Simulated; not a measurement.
# Sr3C: structure types compared, part 3 of 4

2 trial structures of Sr3C are relaxed, then compared.

DFT PBE, scalar-relativistic, plane waves, PAW. The steps go on from the part before.

### 8 A loose first relaxation (candidate B)

Contents of input.yaml:

```yaml
crystal:
  lattice:
    - [5.1051272223, 0.0, 0.0]
    - [0.0, 5.1051272223, 0.0]
    - [0.0, 0.0, 5.1051272223]
  atoms:
    - { symbol: Sr, position: [0.5, 0.0, 0.0] }
    - { symbol: Sr, position: [0.0, 0.5, 0.0] }
    - { symbol: Sr, position: [0.0, 0.0, 0.5] }
    - { symbol: C, position: [0.0, 0.0, 0.0] }
basis:
  ecutwfc: 420
kpoints:
  mp_grid: { grid: [4, 4, 4] }
hamiltonian:
  xc: pbe
scf:
  occupations: { method: gaussian, width: 0.1 }
  lower_state_search: "off"
output:
  forces: true
  stress: true
  eigenvalues: true
relax:
  adjacent_minimum: "off"
  f_tol: 0.04
  max_steps: 70
  cell: { stress_tol: 0.4 }
```

Started as:

```
$ dft run input.yaml --threads 1 --pin off --max-ram 2560MiB --backend cpu --events-out ev --progress --plain --runs-dir out
```

The program printed:

```text
Warning: RAYON_NUM_THREADS=1 ignored (pool sized by the plan → 1); use --threads N
Engine: dft, x86_64-unknown-linux-gnu
Pseudopotentials: kind: paw
Pseudopotential: Sr, paw, valence charge 10, recommended cutoff 420 eV (normal), Sr.paw
Pseudopotential: C, paw, valence charge 4, recommended cutoff 420 eV (normal), C.paw
Functional definition: PBE
  parameter kappa = 0.804
  parameter beta = 0.06672455060314922
  exchange = pbe_x(kappa = kappa, mu = beta*pi^2/3)
  correlation = pbe_c(beta = beta)
Crystal: 4 atoms, lattice volume = 133.051 Å³
Basis set: ecut = 420 eV, 2553 PW (Γ), exchange–correlation on 72×72×72 points (8 copies of the dense FFT grid, shifted against one another)
Bands: 21, of which v1, the nominal top of the filled ones, is band 17 counted from 1 (16 counted from 0)
Symmetry: 48 space group operations
Space group: Pm-3m (ITA 221), of the structure as read, at distance tolerance 5.1e-5 Å
k-points: 10 of 64
Non-local potential: Sr, projectors of the file, l = 0: 3, l = 1: 2, l = 2: 2
Non-local potential: C, projectors of the file, l = 0: 2, l = 1: 2, l = 2: 1
PAW form: soft (Blöchl's): semilocal exchange-correlation on the pseudo side does not see the compensation charge
PAW one-centre angular grid: Sr, 110 points (default); XC on 64 Gauss nodes
PAW one-centre angular grid: C, 110 points (default); XC on 64 Gauss nodes
Initial density: superposition of atomic densities (neutral atoms: chi_scale 0, normalization atom), corrected by the library's trained network
Initial wavefunctions: pseudopotential atomic-orbital guess
Functional: x = pbe(κ = 0.804, μ = 0.2195149727645171), c = pbe(β = 0.06672455060314922)
SCF iter   1: F=—  HF=-10881.094219 eV  |F-HF|=—  |Δ(HF+E_count)|=         —  Δρ=7.72e-3  dr2=2.25e-1  ethr=1.77e-3  ⟨swp⟩=7.9  Hψ=1265  notcnv=0
preconditioner: auto → Resta (q_TF=auto, 2.173 Å⁻¹)  ε∞=8.7  [insulator: Δε(μ)=0.183 eV  Ē_g=3.674 eV  σ=0.100 eV  W_gap=0.79  n_scr=26 (ndim 8)  ℏωp=10.2 eV  f_vac=0.000  D(μ)=1.54/eV (n_scr^D=6)  ε∞_Penn≈8.7]
SCF iter   2: F=—  HF=-10881.060404 eV  |F-HF|=—  |Δ(HF+E_count)|=   3.38e-2  Δρ=3.75e-3  dr2=2.45e-2  ethr=6.60e-4  ⟨swp⟩=2.3  Hψ=367  notcnv=0
SCF iter   3: F=—  HF=-10881.057458 eV  |F-HF|=—  |Δ(HF+E_count)|=   2.95e-3  Δρ=1.41e-3  dr2=9.19e-3  ethr=7.21e-5  ⟨swp⟩=2.0  Hψ=255  notcnv=0
SCF iter   4: F=—  HF=-10881.055732 eV  |F-HF|=—  |Δ(HF+E_count)|=   1.73e-3  Δρ=7.03e-4  dr2=1.26e-3  ethr=2.70e-5  ⟨swp⟩=2.0  Hψ=236  notcnv=0
SCF iter   5: F=—  HF=-10881.055544 eV  |F-HF|=—  |Δ(HF+E_count)|=   1.88e-4  Δρ=1.72e-4  dr2=8.82e-5  ethr=3.72e-6  ⟨swp⟩=1.9  Hψ=238  notcnv=0
SCF iter   6: F=—  HF=-10881.055441 eV  |F-HF|=—  |Δ(HF+E_count)|=   1.04e-4  Δρ=3.69e-5  dr2=4.41e-6  ethr=2.60e-7  ⟨swp⟩=2.0  Hψ=252  notcnv=0
SCF iter   7: F=—  HF=-10881.055441 eV  |F-HF|=—  |Δ(HF+E_count)|=   3.07e-8  Δρ=1.41e-5  dr2=5.75e-7  ethr=1.30e-8  ⟨swp⟩=2.2  Hψ=285  notcnv=0
SCF iter   8: F=-10881.055441 eV  HF=-10881.055441 eV  |F-HF|=4.73e-9  |Δ(HF+E_count)|=   5.04e-8  Δρ=1.46e-6  dr2=8.95e-9  ethr=2.94e-10  ⟨swp⟩=7.5  Hψ=1138  notcnv=0
SCF 1 converged in 8 iterations: F = -10881.055441 eV  dr2 = 8.95e-9
relax step   1: F+E_penalty+E_count = -10881.05544050 eV  Δ(F+E_penalty+E_count) = +0.000e0 eV  max|allowed force component| = 2.728e-29 eV/Å  Δτ_max = 0.0000 Å  P = +7.436 GPa  Ω = 133.051 Å³  (8 SCF iters, dr2 threshold 1.00e-7 eV, accepted)
Crystal: 4 atoms, lattice volume = 153.474 Å³
Basis set: ecut = 420 eV, 2969 PW (Γ), exchange–correlation on 72×72×72 points (8 copies of the dense FFT grid, shifted against one another)
Initial density: handed on by an earlier stage of this run
Initial wavefunctions: those handed on with the density
SCF iter   1: F=—  HF=-10881.852299 eV  |F-HF|=—  |Δ(HF+E_count)|=         —  Δρ=2.03e-2  dr2=1.82e0  ethr=3.10e-3  ⟨swp⟩=6.0  Hψ=985  notcnv=0
preconditioner: auto → Resta (q_TF=auto, 2.122 Å⁻¹)  ε∞=8.9  [insulator: Δε(μ)=0.132 eV  Ē_g=3.375 eV  σ=0.100 eV  W_gap=0.65  n_scr=26 (ndim 8)  ℏωp=9.5 eV  f_vac=0.000  D(μ)=2.76/eV (n_scr^D=18)  ε∞_Penn≈8.9]
SCF iter   2: F=—  HF=-10881.679255 eV  |F-HF|=—  |Δ(HF+E_count)|=   1.73e-1  Δρ=1.45e-2  dr2=6.20e-1  ethr=3.10e-3  ⟨swp⟩=2.6  Hψ=385  notcnv=0
preconditioner: auto → Kerker (q_TF=auto, 2.122 Å⁻¹)  [metal: Δε(μ)=0.052 eV  Ē_g=3.811 eV  σ=0.100 eV  W_gap=0.28  n_scr=26 (ndim 8)  ℏωp=9.5 eV  f_vac=0.000  D(μ)=4.59/eV (n_scr^D=26)]
SCF iter   3: F=—  HF=-10881.615304 eV  |F-HF|=—  |Δ(HF+E_count)|=   6.40e-2  Δρ=2.54e-3  dr2=4.74e-2  ethr=1.82e-3  ⟨swp⟩=2.2  Hψ=297  notcnv=0
SCF iter   4: F=—  HF=-10881.640431 eV  |F-HF|=—  |Δ(HF+E_count)|=   2.51e-2  Δρ=8.68e-3  dr2=3.24e-1  ethr=1.39e-4  ⟨swp⟩=2.1  Hψ=330  notcnv=0
SCF iter   5: F=—  HF=-10881.609156 eV  |F-HF|=—  |Δ(HF+E_count)|=   3.13e-2  Δρ=6.38e-4  dr2=1.46e-3  ethr=1.39e-4  ⟨swp⟩=2.0  Hψ=283  notcnv=0
SCF iter   6: F=—  HF=-10881.609075 eV  |F-HF|=—  |Δ(HF+E_count)|=   8.12e-5  Δρ=8.71e-5  dr2=3.60e-5  ethr=4.30e-6  ⟨swp⟩=1.9  Hψ=238  notcnv=0
SCF iter   7: F=—  HF=-10881.609124 eV  |F-HF|=—  |Δ(HF+E_count)|=   4.98e-5  Δρ=8.81e-5  dr2=3.66e-5  ethr=1.06e-7  ⟨swp⟩=2.0  Hψ=236  notcnv=0
SCF iter   8: F=—  HF=-10881.609122 eV  |F-HF|=—  |Δ(HF+E_count)|=   2.82e-6  Δρ=1.91e-5  dr2=2.02e-6  ethr=1.06e-7  ⟨swp⟩=1.6  Hψ=220  notcnv=0
SCF iter   9: F=—  HF=-10881.609122 eV  |F-HF|=—  |Δ(HF+E_count)|=   6.26e-9  Δρ=1.60e-5  dr2=1.17e-6  ethr=1.18e-9  ⟨swp⟩=7.3  Hψ=1069  notcnv=0
SCF iter  10: F=-10881.609122 eV  HF=-10881.609122 eV  |F-HF|=6.09e-10  |Δ(HF+E_count)|=   1.19e-7  Δρ=1.02e-6  dr2=3.55e-9  ethr=1.18e-9  ⟨swp⟩=3.5  Hψ=707  notcnv=0
SCF 2 converged in 10 iterations: F = -10881.609122 eV  dr2 = 3.55e-9
relax step   2: F+E_penalty+E_count = -10881.60912155 eV  Δ(F+E_penalty+E_count) = -5.537e-1 eV  max|allowed force component| = 6.048e-30 eV/Å  Δτ_max = 0.0000 Å  P = +1.901 GPa  Ω = 153.474 Å³  energy of the carried Pulay correction = -4.893e-3 eV  (10 SCF iters, dr2 threshold 4.00e-7 eV, accepted)
Crystal: 4 atoms, lattice volume = 161.997 Å³
Basis set: ecut = 420 eV, 3119 PW (Γ), exchange–correlation on 72×72×72 points (8 copies of the dense FFT grid, shifted against one another)
iter 1 solved again at ethr=8.99e-4 eV; its pass at ethr=3.10e-3 eV (dr2=3.06e-1 eV) is discarded
SCF iter   1: F=—  HF=-10881.699511 eV  |F-HF|=—  |Δ(HF+E_count)|=         —  Δρ=7.86e-3  dr2=3.09e-1  ethr=8.99e-4  ⟨swp⟩=1.0  Hψ=1249  notcnv=0
preconditioner: auto → Resta (q_TF=auto, 2.103 Å⁻¹)  ε∞=7.9  [insulator: Δε(μ)=0.115 eV  Ē_g=3.507 eV  σ=0.100 eV  W_gap=0.58  n_scr=26 (ndim 8)  ℏωp=9.2 eV  f_vac=0.000  D(μ)=3.87/eV (n_scr^D=26)  ε∞_Penn≈7.9]
SCF iter   2: F=—  HF=-10881.667541 eV  |F-HF|=—  |Δ(HF+E_count)|=   3.20e-2  Δρ=6.49e-4  dr2=2.37e-3  ethr=8.99e-4  ⟨swp⟩=1.9  Hψ=232  notcnv=0
SCF iter   3: F=—  HF=-10881.667311 eV  |F-HF|=—  |Δ(HF+E_count)|=   2.30e-4  Δρ=3.51e-4  dr2=3.12e-4  ethr=6.97e-6  ⟨swp⟩=2.0  Hψ=272  notcnv=0
SCF iter   4: F=—  HF=-10881.667506 eV  |F-HF|=—  |Δ(HF+E_count)|=   1.95e-4  Δρ=9.65e-5  dr2=5.53e-5  ethr=9.19e-7  ⟨swp⟩=2.1  Hψ=268  notcnv=0
SCF iter   5: F=—  HF=-10881.667509 eV  |F-HF|=—  |Δ(HF+E_count)|=   3.08e-6  Δρ=2.45e-5  dr2=2.08e-6  ethr=1.63e-7  ⟨swp⟩=2.0  Hψ=225  notcnv=0
SCF iter   6: F=-10881.667510 eV  HF=-10881.667510 eV  |F-HF|=5.81e-8  |Δ(HF+E_count)|=   6.72e-7  Δρ=8.14e-6  dr2=1.90e-7  ethr=1.18e-9  ⟨swp⟩=8.4  Hψ=1111  notcnv=0
SCF 3 converged in 6 iterations: F = -10881.667510 eV  dr2 = 1.90e-7
relax step   3: F+E_penalty+E_count = -10881.66750971 eV  Δ(F+E_penalty+E_count) = -5.839e-2 eV  max|allowed force component| = 4.261e-30 eV/Å  Δτ_max = 0.0000 Å  P = +0.426 GPa  Ω = 161.997 Å³  energy of the carried Pulay correction = -6.736e-3 eV  (6 SCF iters, dr2 threshold 4.00e-7 eV, accepted)
Crystal: 4 atoms, lattice volume = 164.638 Å³
Basis set: ecut = 420 eV, 3191 PW (Γ), exchange–correlation on 72×72×72 points (8 copies of the dense FFT grid, shifted against one another)
iter 1 solved again at ethr=9.11e-5 eV; its pass at ethr=3.10e-3 eV (dr2=3.10e-2 eV) is discarded
SCF iter   1: F=—  HF=-10881.673342 eV  |F-HF|=—  |Δ(HF+E_count)|=         —  Δρ=2.42e-3  dr2=3.10e-2  ethr=9.11e-5  ⟨swp⟩=1.0  Hψ=1100  notcnv=0
preconditioner: auto → Resta (q_TF=auto, 2.098 Å⁻¹)  ε∞=7.7  [insulator: Δε(μ)=0.191 eV  Ē_g=3.532 eV  σ=0.100 eV  W_gap=0.51  n_scr=26 (ndim 8)  ℏωp=9.2 eV  f_vac=0.000  D(μ)=5.47/eV (n_scr^D=32)  ε∞_Penn≈7.7]
SCF iter   2: F=—  HF=-10881.670627 eV  |F-HF|=—  |Δ(HF+E_count)|=   2.71e-3  Δρ=3.67e-4  dr2=6.56e-4  ethr=9.11e-5  ⟨swp⟩=1.6  Hψ=219  notcnv=0
SCF iter   3: F=—  HF=-10881.670591 eV  |F-HF|=—  |Δ(HF+E_count)|=   3.63e-5  Δρ=1.02e-4  dr2=1.92e-5  ethr=1.93e-6  ⟨swp⟩=1.9  Hψ=231  notcnv=0
SCF iter   4: F=—  HF=-10881.670753 eV  |F-HF|=—  |Δ(HF+E_count)|=   1.62e-4  Δρ=2.29e-5  dr2=1.38e-6  ethr=5.64e-8  ⟨swp⟩=3.0  Hψ=373  notcnv=0
iter 5 did not close the SCF: its close was put off for the readings that it lacked (scf_convergence_deferred on its scf_iter line)
SCF iter   5: F=-10881.670753 eV  HF=-10881.670753 eV  |F-HF|=1.08e-8  |Δ(HF+E_count)|=   2.37e-7  Δρ=1.03e-5  dr2=3.19e-7  ethr=4.06e-9  ⟨swp⟩=1.6  Hψ=221  notcnv=0
SCF iter   6: F=-10881.670753 eV  HF=-10881.670753 eV  |F-HF|=1.25e-8  |Δ(HF+E_count)|=   3.10e-8  Δρ=2.35e-6  dr2=2.62e-8  ethr=9.39e-10  ⟨swp⟩=4.1  Hψ=957  notcnv=0
SCF 4 converged in 6 iterations: F = -10881.670753 eV  dr2 = 2.62e-8
relax step   4: F+E_penalty+E_count = -10881.67075346 eV  Δ(F+E_penalty+E_count) = -3.244e-3 eV  max|allowed force component| = 2.005e-30 eV/Å  Δτ_max = 0.0000 Å  P = +0.039 GPa  Ω = 164.638 Å³  energy of the carried Pulay correction = -7.286e-3 eV  (6 SCF iters, dr2 threshold 4.00e-7 eV, accepted)
Basis set: ecut = 420 eV, 3191 PW (Γ), exchange–correlation on 80×80×80 points (8 copies of the dense FFT grid, shifted against one another)
Initial wavefunctions: pseudopotential atomic-orbital guess (no wavefunctions were taken with the density)
iter 1 solved again at ethr=3.56e-6 eV; its pass at ethr=3.10e-3 eV (dr2=1.21e-3 eV) is discarded
SCF iter   1: F=—  HF=-10881.687963 eV  |F-HF|=—  |Δ(HF+E_count)|=         —  Δρ=5.31e-4  dr2=3.13e-4  ethr=3.56e-6  ⟨swp⟩=3.4  Hψ=1795  notcnv=0
preconditioner: auto → Kerker (q_TF=auto, 2.098 Å⁻¹)  [metal: Δε(μ)=0.161 eV  Ē_g=3.562 eV  σ=0.100 eV  W_gap=0.49  n_scr=26 (ndim 8)  ℏωp=9.2 eV  f_vac=0.000  D(μ)=5.80/eV (n_scr^D=32)]
SCF iter   2: F=—  HF=-10881.688092 eV  |F-HF|=—  |Δ(HF+E_count)|=   1.29e-4  Δρ=2.47e-4  dr2=2.07e-5  ethr=9.22e-7  ⟨swp⟩=2.0  Hψ=252  notcnv=0
preconditioner: auto → Resta (q_TF=auto, 2.098 Å⁻¹)  ε∞=7.6  [insulator: Δε(μ)=0.164 eV  Ē_g=3.560 eV  σ=0.100 eV  W_gap=0.50  n_scr=26 (ndim 8)  ℏωp=9.2 eV  f_vac=0.000  D(μ)=5.79/eV (n_scr^D=32)  ε∞_Penn≈7.6]
SCF iter   3: F=—  HF=-10881.688169 eV  |F-HF|=—  |Δ(HF+E_count)|=   7.70e-5  Δρ=9.26e-5  dr2=1.66e-5  ethr=6.08e-8  ⟨swp⟩=2.3  Hψ=287  notcnv=0
SCF iter   4: F=—  HF=-10881.688169 eV  |F-HF|=—  |Δ(HF+E_count)|=   1.68e-7  Δρ=7.41e-6  dr2=2.42e-8  ethr=4.88e-8  ⟨swp⟩=2.0  Hψ=254  notcnv=0
SCF iter   5: F=—  HF=-10881.688172 eV  |F-HF|=—  |Δ(HF+E_count)|=   2.69e-6  Δρ=9.27e-7  dr2=1.23e-9  ethr=7.12e-11  ⟨swp⟩=2.6  Hψ=403  notcnv=0
SCF iter   6: F=-10881.688172 eV  HF=-10881.688172 eV  |F-HF|=5.28e-11  |Δ(HF+E_count)|=  4.78e-10  Δρ=2.67e-7  dr2=2.21e-10  ethr=3.62e-12  ⟨swp⟩=3.7  Hψ=908  notcnv=0
SCF 5 converged in 6 iterations: F = -10881.688172 eV  dr2 = 2.21e-10
relax step   5: F+E_penalty+E_count = -10881.68817168 eV  Δ(F+E_penalty+E_count) = -1.742e-2 eV  max|allowed force component| = 1.956e-30 eV/Å  Δτ_max = 0.0000 Å  P = +0.152 GPa  Ω = 164.638 Å³  stress off target by 1.52e-1 GPa  SCF on the basis re-selected at this cell (its energy is not comparable with the rows above)  (6 SCF iters)
basis re-selected at this cell: Δ(F+E_penalty+E_count) = -1.742e-2 eV, ΔP = +0.112 GPa vs the last step (what re-selecting the basis moved, of the pressure what is left beyond the Pulay correction that the steps carried, after the strain that the cell walked since its last selection, with what the two solves' SCF thresholds leave and, on support functions, any second-order correction that the steps lacked; it is no measure of the basis error at this ecutwfc). The dense FFT grid was sized anew with the basis: this SCF ran on 40×40×40 points, the steps before it on 36×36×36, so part of this shift can come from that change (see relax.cell in the input reference). This SCF's stress stands 1.52e-1 GPa from its target on what of the cell is left free (relax.cell.stress_tol is 4.00e-1 GPa) and its largest allowed force component is 1.96e-30 eV/Å (relax.f_tol is 4.00e-2 eV/Å): within both
SCF converged after 6 iterations
Free energy (F): -10881.688172 eV
Harris-Foulkes:  -10881.688172 eV  (|F-HF|=5.28e-11)
Internal energy: -10881.659228 eV  (E = F + TS)
E sigma→0 (E₀):  -10881.673700 eV
Entropy (-TS):   -0.028944 eV (-7.236 meV/atom)
Fermi energy:    4.929623 eV
--- Per-component energies (eV) ---
  E_band       = -386.508766
  E_kinetic    = 814.274057
  E_local      = -2666.276017  (includes V_loc(G=0)·N_el)
  E_nonlocal   = 634.127406
  E_hartree    = 749.221397
  E_xc         = -563.730142
  E_vxc        = -539.950332  (∫ρ·V_xc dr)
  E_paw        = -8182.099083  (= ΣΔE_a)
  E_vpaw       = -127.126374  (= ΣTr[D̂ρ^β])
  E_aug_tail   = 0.000001  (compensation charges beyond the density's cutoff)
  E_ewald      = -1667.176848
  E_smearing   = -0.028944  (= −TS)
  E_closure    = 0.000000  (closes the sum)
  Σ components = -10881.688172   (vs F -10881.688172, Δ=0.00e0)
--- Forces (eV/Å), atoms counted from 1 ---
  atom   1  Sr    -0.00000000    -0.00000000     0.00000000
  atom   2  Sr     0.00000000    -0.00000000     0.00000000
  atom   3  Sr     0.00000000    -0.00000000     0.00000000
  atom   4  C      0.00000000    -0.00000000     0.00000000
  max |Σ_I F_I| component: 2.88e-30 eV/Å
--- Stress (GPa, compression-positive) ---
        0.151632      -0.000000      -0.000000
       -0.000000       0.151632       0.000000
       -0.000000       0.000000       0.151632
  P = ⅓ Tr σ = 0.1516 GPa (1.516 kbar)
--- Band table (eV; the first three rows and the last of 10) ---
  k-point 0: bands = ["-30.6799", "-30.6271", "-30.6271", "-12.9054", "-12.9054", "-12.9054", "-12.7747", "-12.7747", "-12.7747", "-12.4061", "-12.4061", "-12.4061", "-3.5271", "2.7337", "5.0912", "5.0912", "5.0912", "5.4437", "5.4437", "6.3068", "6.3068"]
  k-point 1: bands = ["-30.6732", "-30.6338", "-30.6271", "-12.8817", "-12.8817", "-12.8788", "-12.7843", "-12.7843", "-12.7781", "-12.4561", "-12.4216", "-12.4216", "-3.3405", "2.9904", "4.3020", "4.9035", "4.9035", "5.4041", "5.8597", "6.4624", "6.4693"]
  k-point 2: bands = ["-30.6623", "-30.6446", "-30.6270", "-12.8460", "-12.8460", "-12.8444", "-12.8052", "-12.8052", "-12.7816", "-12.5137", "-12.4378", "-12.4378", "-3.1366", "3.1147", "4.1720", "4.7630", "4.7630", "4.7632", "6.5291", "6.5375", "6.5375"]
  k-point 9: bands = ["-30.6444", "-30.6444", "-30.6444", "-12.9556", "-12.9556", "-12.9556", "-12.8969", "-12.6623", "-12.6623", "-12.6623", "-12.3024", "-12.3024", "-2.3794", "3.0380", "3.0380", "3.0380", "4.8019", "6.3433", "6.3433", "6.3433", "7.1376"]
--- Relaxed structure (4 steps of the walk, 4 accepted, 1 SCFs on fresh bases) ---
  F+E_penalty+E_count = -10881.68817168 eV   max|allowed force component| = 1.956e-30 eV/Å   (the final SCF, on the basis selected at the relaxed cell)
  cell:  # Å, volume = 164.6384 Å³
    - [5.480797260473781, 1.9259299443872341e-34, -1.1555579666323415e-33]
    - [4.493836536903549e-34, 5.480797260473781, -3.209883240645393e-34]
    - [-2.6963019221421302e-33, -3.209883240645393e-34, 5.480797260473781]
  atoms:
    - { symbol: Sr, position: [0.5, 7.042075687788859e-34, 3.772540547032799e-35] }
    - { symbol: Sr, position: [-8.032367581383415e-34, 0.5, 1.2575135156767428e-35] }
    - { symbol: Sr, position: [-9.227005421278274e-34, -7.545081094058882e-35, 0.5] }
    - { symbol: C, position: [1.1144713532687329e-33, -2.137772976650548e-34, 2.2635243282175503e-34] }
```

Wall time 10 s (1 thread of Intel Xeon Platinum 8488C (Sapphire Rapids), shared host); peak memory 0.41 GiB.

Step by step:

| step | energy from step 1 (eV/cell) | largest force component (eV/Å) | pressure (GPa) | volume (Å³) |
| --- | --- | --- | --- | --- |
| 1 | 0.0000 | 0.0000 | 7.44 | 133.05 |
| 2 | -0.5537 | 0.0000 | 1.90 | 153.47 |
| 3 | -0.6121 | 0.0000 | 0.43 | 162.00 |
| 4 | -0.6153 | 0.0000 | 0.04 | 164.64 |
| 5 | -0.6327 | 0.0000 | 0.15 | 164.64 |

Step 1 is the start. Step 5 repeats the geometry before it on a plane-wave basis chosen anew for that cell, so its energy need not be comparable with the rows above.

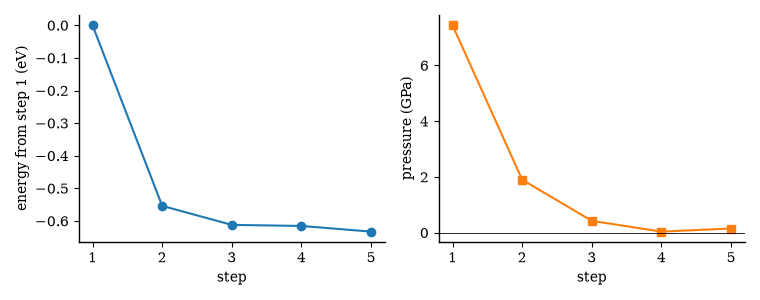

Energy and pressure along the relaxation.

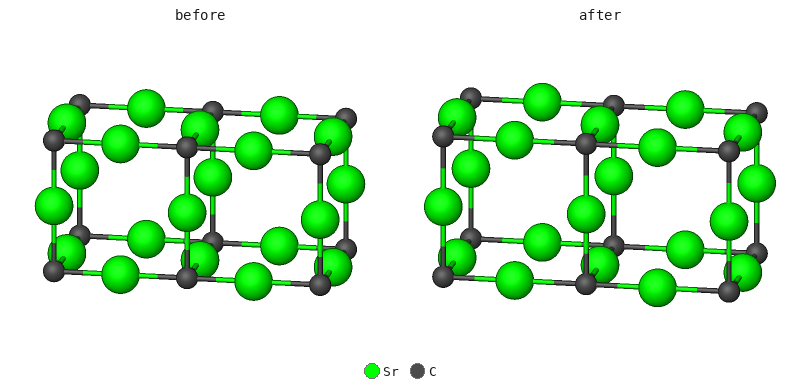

The structure before (left) and after (right) the relaxation, drawn at the same scale.

|  | before | after | change |
| --- | --- | --- | --- |
| a (Å) | 5.105 | 5.481 | +7.4 % |
| b (Å) | 5.105 | 5.481 | +7.4 % |
| c (Å) | 5.105 | 5.481 | +7.4 % |
| volume (Å³/atom) | 33.26 | 41.16 | +23.7 % |
| shortest distance (Å) | 2.553 | 2.740 | +7.4 % |
| space group (0.01 Å) | Pm-3m | Pm-3m | same |

Forces and stress were held to the start's 48 operations: a distortion of lower symmetry was not tested.

[end of part 3 of 4]
